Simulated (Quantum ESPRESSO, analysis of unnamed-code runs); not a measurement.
**Vibrations at Mg_Al-H in AlN (P6_3mc) from displaced atoms (Quantum ESPRESSO)**

Aim: the highest vibrational modes at Mg_Al-H in AlN (P6_3mc), charge 0, from forces under small displacements. Model: a cell of 128 host atoms with 1 Mg put on a site of the host and 1 H added.

Program: Quantum ESPRESSO 7.5. Level of theory: Quantum ESPRESSO plane-wave DFT, LDA, GBRV 1.5 LDA potentials; relaxation and finite-displacement force constants of a defect supercell. Results are calculated unless marked as measured.

## 1. The starting structure

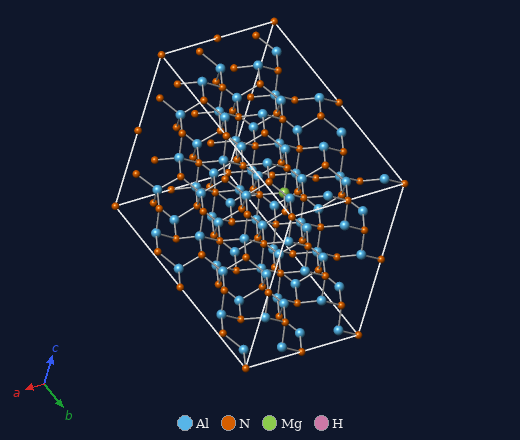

The cell as given, slightly off an axis (aluminium blue, nitrogen orange, magnesium green, hydrogen pink). Bonds to atoms that aren't drawn are left out. H lies hidden behind other atoms in this view. Some periodic images of atoms are drawn too.

The cell holds 129 atoms: 63 Al, 64 N, 1 Mg and 1 H. Its edges and angles: a = 14.591 Å, b = 14.591 Å, c = 11.678 Å, α = 125.2°, β = 125.2°, γ = 94.5°. It derives from AlN. Nearest the centre at fractional (0.553, 0.386, 0.500): N94 at 0.00 Å, H129 at 1.00 Å, Mg117 at 1.88 Å, Al20 at 1.89 Å, Al8 at 1.90 Å, Al86 at 1.90 Å, N90 at 3.05 Å, N74 at 3.05 Å.

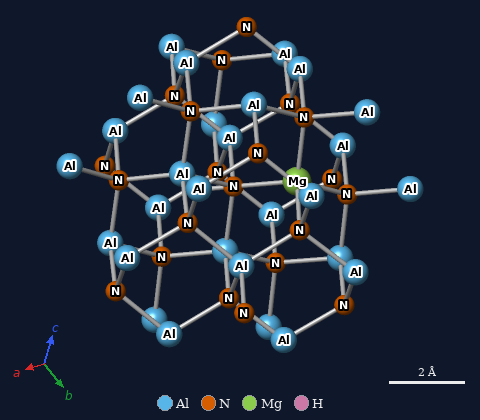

The atoms within 5 Å of the centre. H lies hidden behind other atoms in this view.

The host's cell was relaxed beforehand at this level; the supercell's shortest repeat is 11.7 Å, and it is sampled at the zone centre.

## 2. Relaxation

Harmonic modes want a structure without forces; the start is slightly displaced and has no symmetry.

File pw.in:

```
&CONTROL
  calculation = 'relax'
  prefix = 'pwscf'
  outdir = './tmp'
  pseudo_dir = './pseudo'
  tprnfor = .true.
  disk_io = 'low'
  nstep = 90
  forc_conv_thr = 0.00047
  etot_conv_thr = 0.0001
/
&SYSTEM
  ibrav = 0
  nat = 129
  ntyp = 4
  ecutwfc = 45
  ecutrho = 360
  nbnd = 268
  occupations = 'smearing'
  smearing = 'fd'
  degauss = 0.00073499
  nosym = .true.
/
&ELECTRONS
  conv_thr = 1d-07
  electron_maxstep = 100
  mixing_beta = 0.5
/
&IONS
  ion_dynamics = 'bfgs'
/
ATOMIC_SPECIES
Al    26.9815 al_lda_v1.uspp.F.UPF
N     14.0070 n_lda_v1.2.uspp.F.UPF
Mg    24.3050 mg_lda_v1.4.uspp.F.UPF
H      1.0080 h_lda_v1.4.uspp.F.UPF
CELL_PARAMETERS angstrom
  -9.2778530088    5.3565708182    9.9052248926
   9.2778530088   -5.3565708182    9.9052248926
   3.0926176696    5.3565708182   -9.9052248926
ATOMIC_POSITIONS crystal
Al     0.2085704576    0.0416961400    0.0006289243
Al     0.2069722816    0.2895440196    0.2479651889
Al     0.4598635545    0.0423315667    0.2528876806
[... 3 atom lines left out ...]
Al     0.4134930113    0.0787570930   -0.0050136746
Al     0.4151238551    0.3323927641    0.2470530149
[... 2 atom lines left out ...]
N      0.2607304229    0.1758761618    0.2471412219
[... 3 atom lines left out ...]
N      0.3049424016    0.1367369729   -0.0013255483
N      0.3051005615    0.3859562508    0.2499288829
[... 3 atom lines left out ...]
Al     0.4598622912    0.2929976339    0.5038303011
[... 7 atom lines left out ...]
N      0.2625424931    0.4285940872    0.5003722839
[... 6 atom lines left out ...]
Al     0.4608729737    0.5428337360    0.2549134170
[... 5 atom lines left out ...]
N      0.0112229236    0.6784116426   -0.0011330022
[... 2 atom lines left out ...]
N      0.2615462714    0.9297224422   -0.0008581387
[... 6 atom lines left out ...]
Al     0.4574781380    0.5401981677    0.7484718783
[... 3 atom lines left out ...]
Al     0.4144993356    0.5838903354    0.4986526319
[... 17 atom lines left out ...]
N      0.5115426527    0.1778842883   -0.0002171206
N      0.5111711639    0.4261192893    0.2478147771
[... 1 atom line left out ...]
N      0.7602568330    0.4281090206   -0.0015847990
N      0.5527134522    0.1354560982    0.2469264486
[... 4 atom lines left out ...]
Al     0.7088269057    0.2924620478    0.7494877135
[... 3 atom lines left out ...]
Al     0.6683954535    0.3331299449    0.5012338816
[... 2 atom lines left out ...]
N      0.5123377933    0.1773820983    0.4998088973
N      0.5102563957    0.4291392503    0.7486568672
[... 1 atom line left out ...]
N      0.7620755025    0.4308375489    0.5007972083
[... 1 atom line left out ...]
N      0.5531080579    0.3863087509    0.5001003914
[... 1 atom line left out ...]
N      0.8049568469    0.3886995854    0.7503938477
Al     0.7064388756    0.5393715667   -0.0014911652
[... 5 atom lines left out ...]
Al     0.9165255350    0.5837593009    0.0007562626
[... 7 atom lines left out ...]
N      0.8027316706    0.6358940565   -0.0007390631
[... 1 atom line left out ...]
Al     0.7079107483    0.5434296479    0.4996500253
[... 1 atom line left out ...]
Al     0.9576352808    0.5434735716    0.7519540574
[... 1 atom line left out ...]
Mg     0.6647263364    0.5832161075    0.7491849689
[... 5 atom lines left out ...]
N      0.7608145143    0.6761071343    0.7446802383
[... 1 atom line left out ...]
N      0.5533387907    0.6366970090    0.7481242131
[... 3 atom lines left out ...]
H      0.4939502175    0.2825097850    0.3674443070
K_POINTS gamma
```

Command:

```console
$ OMP_NUM_THREADS=1 mpirun -n 4 pw.x -in pw.in > pw.out
```

The program printed:

```text
[shortened: banners, details of potentials and solvers, and blank lines are left out]
     gamma-point specific algorithms are used
     one sub-group per band group will be used
     scalapack distributed-memory algorithm (size of sub-group:  2*  2 procs)
     bravais-lattice index     =            0
     lattice parameter (alat)  =      27.5722  a.u.
     unit-cell volume          =    8858.5780 (a.u.)^3
     number of atoms/cell      =          129
     number of atomic types    =            4
     number of electrons       =       520.00
     number of Kohn-Sham states=          268
     kinetic-energy cutoff     =      45.0000  Ry
     charge density cutoff     =     360.0000  Ry
     scf convergence threshold =      1.0E-07
     mixing beta               =       0.5000
     number of iterations used =            8  plain     mixing
     energy convergence thresh.=      1.0E-04
     force convergence thresh. =      4.7E-04
     Exchange-correlation=  SLA  PZ   NOGX NOGC
                           (   1   1   0   0   0   0   0)
     nstep                     =           90
     crystal axes: (cart. coord. in units of alat)
               a(1) = (  -0.635880   0.367125   0.678878 )
               a(2) = (   0.635880  -0.367125   0.678878 )
               a(3) = (   0.211960   0.367125  -0.678878 )
     PseudoPot. # 1 for Al read from file:
     al_lda_v1.uspp.F.UPF
     Pseudo is Ultrasoft + core correction, Zval =  3.0
[...]
PseudoPot. # 2 for N  read from file:
     n_lda_v1.2.uspp.F.UPF
     Pseudo is Ultrasoft + core correction, Zval =  5.0
     PseudoPot. # 3 for Mg read from file:
     mg_lda_v1.4.uspp.F.UPF
     Pseudo is Ultrasoft, Zval = 10.0
[...]
PseudoPot. # 4 for H  read from file:
     h_lda_v1.4.uspp.F.UPF
     Pseudo is Ultrasoft, Zval =  1.0
     atomic species   valence    mass     pseudopotential
     Al                3.00    26.98150     Al( 1.00)
     N                 5.00    14.00700     N ( 1.00)
     Mg               10.00    24.30500     Mg( 1.00)
     H                 1.00     1.00800     H ( 1.00)
     No symmetry found
     site n.     atom                  positions (alat units)
         1        Al     tau(   1) = (  -0.1059787   0.0614947   0.1694736  )
         2        Al     tau(   2) = (   0.1050644   0.0607201   0.1687360  )
         3        Al     tau(   3) = (  -0.2118981   0.2461281   0.1692494  )
         4        Al     tau(   4) = (  -0.1066179   0.0616912   0.5095615  )
[...]
number of k points=     1  Fermi-Dirac smearing, width (Ry)=  0.0007
                       cart. coord. in units 2pi/alat
        k(    1) = (   0.0000000   0.0000000   0.0000000), wk =   2.0000000
     Dense  grid:   510961 G-vectors     FFT dimensions: ( 180, 180, 135)
     Smooth grid:   180547 G-vectors     FFT dimensions: ( 120, 120,  96)
     starting charge     519.5612, renormalised to     520.0000
     Self-consistent Calculation
     iteration #  1     ecut=    45.00 Ry     beta= 0.50
     total energy              =   -1836.57062777 Ry
     estimated scf accuracy    <      39.74181498 Ry
     iteration #  2     ecut=    45.00 Ry     beta= 0.50
     total energy              =   -1848.34592985 Ry
     estimated scf accuracy    <       4.11102399 Ry
     iteration #  3     ecut=    45.00 Ry     beta= 0.50
     total energy              =   -1848.51553398 Ry
     estimated scf accuracy    <       0.42350439 Ry
[...]
c_bands:  2 eigenvalues not converged
[...]
[... 86 further cycles ...]
[...]
estimated scf accuracy    <       0.00000031 Ry
     iteration #  4     ecut=    45.00 Ry     beta= 0.50
     total energy              =   -1848.81038899 Ry
     estimated scf accuracy    <       0.00000003 Ry
     iteration #  5     ecut=    45.00 Ry     beta= 0.50
     total energy              =   -1848.81038903 Ry
     estimated scf accuracy    <          5.6E-09 Ry
     iteration #  6     ecut=    45.00 Ry     beta= 0.50
     End of self-consistent calculation
          k = 0.0000 0.0000 0.0000 ( 22569 PWs)   bands (ev):
   -64.7446 -32.2413 -32.1912 -32.1837  -8.8351  -8.0484  -7.3749  -7.3288
    -7.2437  -7.1963  -7.1604  -7.1479  -7.1450  -7.1350  -7.1346  -7.1057
    -6.9880  -6.8120  -6.5414  -6.5376  -6.5218  -6.3740  -6.1594  -6.1450
    -6.0965  -6.0593  -6.0376  -6.0296  -6.0216  -6.0093  -6.0037  -5.9964
[...]
the Fermi energy is     7.7858 ev
!    total energy              =   -1848.81038903 Ry
     estimated scf accuracy    <          3.2E-10 Ry
     smearing contrib. (-TS)   =       0.00000000 Ry
     internal energy E=F+TS    =   -1848.81038903 Ry
     The total energy is F=E-TS. E is the sum of the following terms:
     one-electron contribution =    -182.53042853 Ry
     hartree contribution      =     418.60217280 Ry
     xc contribution           =    -640.94150647 Ry
     ewald contribution        =   -1443.94062683 Ry
     convergence has been achieved in   6 iterations
     Forces acting on atoms (cartesian axes, Ry/au):
     atom    1 type  1   force =    -0.00022062   -0.00033562   -0.00006864
     atom    2 type  1   force =    -0.00028216   -0.00028821   -0.00020006
     atom    3 type  1   force =    -0.00012139   -0.00016193   -0.00011062
     atom    4 type  1   force =    -0.00007501   -0.00011637   -0.00005685
[...]
Total force =     0.003510     Total SCF correction =     0.000038
     Energy error            =      2.7E-05 Ry
     Gradient error          =      4.9E-04 Ry/Bohr
     number of scf cycles    =  15
     number of bfgs steps    =  14
     energy             old  =   -1848.8103618031 Ry
     energy             new  =   -1848.8103890277 Ry
     CASE: energy            _new < energy            _old
     new trust radius        =       0.0022771442 bohr
     new conv_thr            =       0.0000000010 Ry
ATOMIC_POSITIONS (crystal)
Al               0.2060376470        0.0405913647       -0.0014092789
Al               0.2077587106        0.2921466592        0.2507630138
Al               0.4586462454        0.0409244369        0.2508751077
Al               0.4585689320        0.2919319131       -0.0007777980
[...]
Self-consistent Calculation
     iteration #  1     ecut=    45.00 Ry     beta= 0.50
     total energy              =   -1848.81040519 Ry
     estimated scf accuracy    <       0.00001334 Ry
     iteration #  2     ecut=    45.00 Ry     beta= 0.50
     total energy              =   -1848.81040663 Ry
     estimated scf accuracy    <       0.00000139 Ry
     iteration #  3     ecut=    45.00 Ry     beta= 0.50
     total energy              =   -1848.81040683 Ry
     estimated scf accuracy    <       0.00000027 Ry
     iteration #  4     ecut=    45.00 Ry     beta= 0.50
     total energy              =   -1848.81040693 Ry
     estimated scf accuracy    <       0.00000002 Ry
     iteration #  5     ecut=    45.00 Ry     beta= 0.50
     total energy              =   -1848.81040693 Ry
     estimated scf accuracy    <          4.8E-09 Ry
     iteration #  6     ecut=    45.00 Ry     beta= 0.50
     End of self-consistent calculation
          k = 0.0000 0.0000 0.0000 ( 22569 PWs)   bands (ev):
   -64.7424 -32.2392 -32.1891 -32.1816  -8.8336  -8.0484  -7.3746  -7.3290
    -7.2431  -7.1964  -7.1606  -7.1479  -7.1450  -7.1354  -7.1346  -7.1058
    -6.9879  -6.8114  -6.5412  -6.5375  -6.5218  -6.3739  -6.1591  -6.1445
    -6.0962  -6.0594  -6.0375  -6.0295  -6.0216  -6.0096  -6.0041  -5.9963
[...]
the Fermi energy is     7.7862 ev
!    total energy              =   -1848.81040693 Ry
     estimated scf accuracy    <          2.8E-10 Ry
     smearing contrib. (-TS)   =       0.00000000 Ry
     internal energy E=F+TS    =   -1848.81040693 Ry
     The total energy is F=E-TS. E is the sum of the following terms:
     one-electron contribution =    -182.54145561 Ry
     hartree contribution      =     418.60857578 Ry
     xc contribution           =    -640.94134395 Ry
     ewald contribution        =   -1443.93618315 Ry
     convergence has been achieved in   6 iterations
     Forces acting on atoms (cartesian axes, Ry/au):
     atom    1 type  1   force =    -0.00014320   -0.00013593   -0.00005404
     atom    2 type  1   force =    -0.00018287   -0.00018022   -0.00010279
     atom    3 type  1   force =    -0.00002685   -0.00003298    0.00002108
     atom    4 type  1   force =    -0.00008462   -0.00003526   -0.00016102
[...]
Total force =     0.002792     Total SCF correction =     0.000036
     Energy error            =      1.8E-05 Ry
     Gradient error          =      3.9E-04 Ry/Bohr
     bfgs converged in  16 scf cycles and  15 bfgs steps
     (criteria: energy <  1.0E-04 Ry, force <  4.7E-04 Ry/Bohr)
     End of BFGS Geometry Optimization
     Final energy             =   -1848.8104069318 Ry
Begin final coordinates
ATOMIC_POSITIONS (crystal)
Al               0.2060376470        0.0405913647       -0.0014092789
Al               0.2077587106        0.2921466592        0.2507630138
Al               0.4586462454        0.0409244369        0.2508751077
Al               0.4585689320        0.2919319131       -0.0007777980
[...]
End final coordinates
   JOB DONE.
```

It took 23 min on 4 MPI ranks of Arm Neoverse V1, shared host; peak memory 2.9 GiB.

The steps of the relaxation:

```csv
step,energy less that of the first step (eV)
0,0.0000
1,-1.4860
2,-1.9187
3,-2.0633
4,-2.1688
5,-2.2138
6,-2.2328
7,-2.2433
8,-2.2501
9,-2.2542
10,-2.2569
11,-2.2586
12,-2.2597
13,-2.2603
14,-2.2607
15,-2.2609
```

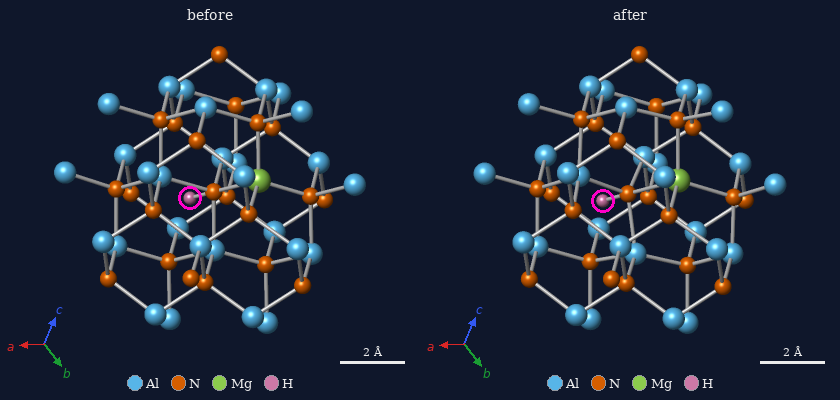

Before and after: the atoms that start within 5 Å of the centre. H129, which moves most, is ringed if it is among them.

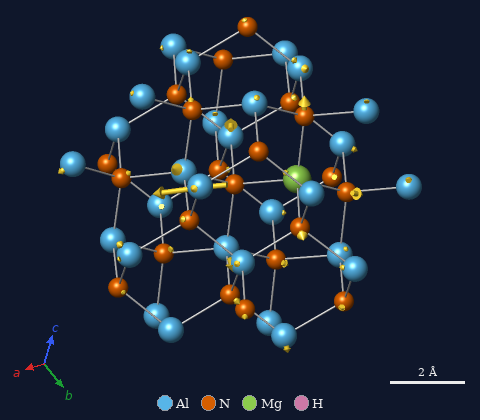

Displacements in the relaxation near the centre, exaggerated; the longest in the cell stands for 0.32 Å. H lies hidden behind other atoms in this view.

The atoms that moved most (Å):

```csv
atom,dx,dy,dz,length
H129,-0.268,-0.159,-0.088,0.324
N94,-0.220,-0.127,-0.082,0.267
Al20,0.011,-0.011,-0.127,0.128
N125,0.086,-0.056,-0.050,0.114
N111,-0.015,0.109,-0.019,0.112
Al8,0.041,-0.086,0.055,0.110
Al86,-0.059,0.071,0.060,0.110
N123,0.009,0.007,0.086,0.087
```

First to last step the energy falls by 2.261 eV; the largest move, 0.32 Å, is that of H129.

## 3. Displaced atoms

Forces at +u and −u give one row of force constants by a central difference; the threshold is tighter, since small differences of forces are read.

7 atoms, the light atom and those nearest to it (Al8, N15, Al20, N77, Al86, N94 and H129) are moved by ±0.015 Å along x, y and z, one at a time: 42 runs. The first:

File pw.in:

```
&CONTROL
  calculation = 'scf'
  prefix = 'pwscf'
  outdir = './tmp'
  pseudo_dir = './pseudo'
  tprnfor = .true.
  disk_io = 'low'
/
&SYSTEM
  ibrav = 0
  nat = 129
  ntyp = 4
  ecutwfc = 45
  ecutrho = 360
  nbnd = 268
  occupations = 'smearing'
  smearing = 'fd'
  degauss = 0.00073499
  nosym = .true.
/
&ELECTRONS
  conv_thr = 3d-09
  electron_maxstep = 100
  mixing_beta = 0.5
  startingpot = 'file'
  startingwfc = 'file'
/
ATOMIC_SPECIES
Al    26.9815 al_lda_v1.uspp.F.UPF
N     14.0070 n_lda_v1.2.uspp.F.UPF
Mg    24.3050 mg_lda_v1.4.uspp.F.UPF
H      1.0080 h_lda_v1.4.uspp.F.UPF
CELL_PARAMETERS angstrom
  -9.2778530088    5.3565708182    9.9052248926
   9.2778530088   -5.3565708182    9.9052248926
   3.0926176696    5.3565708182   -9.9052248926
ATOMIC_POSITIONS crystal
Al     0.2060376470    0.0405913647   -0.0014092789
Al     0.2077587106    0.2921466592    0.2507630138
[... 5 atom lines left out ...]
Al     0.4098781925    0.3357286885    0.2395718449
[... 11 atom lines left out ...]
Al     0.4524004508    0.2869552581    0.5031708436
[... 65 atom lines left out ...]
Al     0.6780302183    0.3346906041    0.5063374745
[... 7 atom lines left out ...]
N      0.5371613989    0.3584670879    0.4645851202
[... 22 atom lines left out ...]
Mg     0.6640799141    0.5797941755    0.7470825358
[... 11 atom lines left out ...]
H      0.4746540611    0.2489657384    0.3234430803
K_POINTS gamma
```

The program printed:

```text
[shortened: banners, details of potentials and solvers, and blank lines are left out]
[banner, memory and clock lines left out]
     gamma-point specific algorithms are used
     one sub-group per band group will be used
     bravais-lattice index     =            0
     lattice parameter (alat)  =      27.5722  a.u.
     unit-cell volume          =    8858.5780 (a.u.)^3
     number of atoms/cell      =          129
     number of atomic types    =            4
     number of electrons       =       520.00
     number of Kohn-Sham states=          268
     kinetic-energy cutoff     =      45.0000  Ry
     charge density cutoff     =     360.0000  Ry
     scf convergence threshold =      3.0E-09
     mixing beta               =       0.5000
     number of iterations used =            8  plain     mixing
     Exchange-correlation=  SLA  PZ   NOGX NOGC
                           (   1   1   0   0   0   0   0)
     crystal axes: (cart. coord. in units of alat)
[...]
The initial density is read from file :
     ./tmp/pwscf.save/charge-density
     Self-consistent Calculation
     iteration #  1     ecut=    45.00 Ry     beta= 0.50
     total energy              =   -1848.80985963 Ry
     estimated scf accuracy    <       0.00096046 Ry
     iteration #  2     ecut=    45.00 Ry     beta= 0.50
[...]
total energy              =   -1848.81019472 Ry
     estimated scf accuracy    <          4.9E-09 Ry
     iteration #  8     ecut=    45.00 Ry     beta= 0.50
[...]
k = 0.0000 0.0000 0.0000 ( 22569 PWs)   bands (ev):
   -64.7445 -32.2412 -32.1911 -32.1838  -8.8188  -8.0477  -7.3760  -7.3299
[...]
the Fermi energy is     7.7861 ev
!    total energy              =   -1848.81019472 Ry
     estimated scf accuracy    <          1.8E-09 Ry
[...]
convergence has been achieved in   8 iterations
     Forces acting on atoms (cartesian axes, Ry/au):
     atom    1 type  1   force =    -0.00021313   -0.00010118    0.00103870
[...]
Total force =     0.017461     Total SCF correction =     0.000064
```

Run time: 96 s. Hardware: 4 MPI ranks; peak memory 3 GiB; 6.4 min of CPU time.

Force on H129 when it is itself moved (eV/Å):

```csv
move,Fx,Fy,Fz
−x,0.3381,0.1641,0.1148
+x,-0.3782,-0.1931,-0.1202
−y,0.1672,0.1475,0.0694
+y,-0.1894,-0.1560,-0.0662
−z,0.1105,0.0635,0.1011
+z,-0.1239,-0.0719,-0.0895
```

The 42 runs took 67 min together.

## 4. The modes

The force constants among the moved atoms are symmetrised, corrected on the diagonal by the sum over all atoms, weighted by the masses and diagonalised.

Frequencies (cm⁻¹): 312, 318, 356, 364, 462, 471, 471, 486, 492, 536, 599, 602, 614, 635, 637, 677, 704, 712, 974, 982, 3115.

The highest, neighbours within 1.3 cm⁻¹ together:

```csv
mode (cm⁻¹),modes,mostly on,share
3115,1,H129,0.94
982,1,H129,0.93
974,1,H129,0.91
712,1,2 N atoms,0.81
704,1,3 N atoms,0.82
677,1,3 N atoms,0.93
637,1,3 N atoms,0.89
635,1,3 N atoms,0.79
```

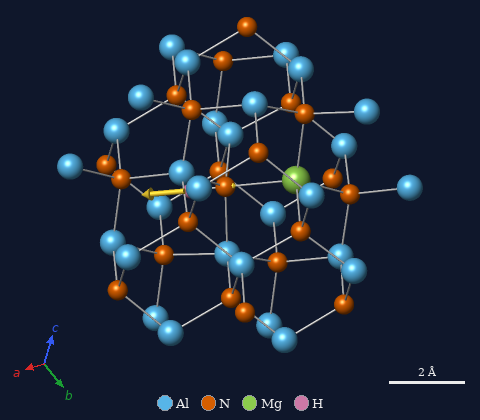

Displacements in the mode at 3115 cm⁻¹; arrows are exaggerated. H lies hidden behind other atoms in this view.

With one mass changed (modes that lie mostly on that atom and can be followed):

```csv
atom,new mass (u),mode (cm⁻¹),with the new mass (cm⁻¹),old over new
H129,2.014,3115,2274,1.370
H129,2.014,982,734,1.338
H129,2.014,974,730,1.335
```

## 5. Summary of results

| Property | Result |
| --- | --- |
| atoms displaced | 7 |
| highest modes | 3115, 982, 974, 712 cm⁻¹ |
| highest mode lies on | H129, share 0.94 |

In words: The highest mode lies at 3115 cm⁻¹, with a share of 0.94 on H129. In the relaxed cell the nearest neighbours of H129 are N94 at 1.05 Å, Al8 at 1.99 Å and Al86 at 1.99 Å. A mass of 2.01 u on H129 moves the 3115 cm⁻¹ mode to 2274 cm⁻¹, a ratio of 1.370 against 1.414 for the atom alone on a fixed wall. The host's spectrum isn't part of this session; modes inside it are discrete here only because the other atoms are held. The runs told in this session's steps took 89 min of wall time together, on 4 MPI ranks. Limits: harmonic modes at zero temperature, one cell at the zone centre, and LDA's own bond lengths, which move frequencies by a few per cent; hydrogen in a bridge or a short hydrogen bond is strongly anharmonic, and modes on the outer displaced atoms depend on the cut.

[Logs are printed without paths, hosts, clocks, repeated set-up lines and the standing remarks that a program may print on its own settings, such as how far it seeks lower states.]

[Hosts, paths, dates, database ids (printed as entryN), source tags and the programs' standing remarks are cut or masked in the printed files.]
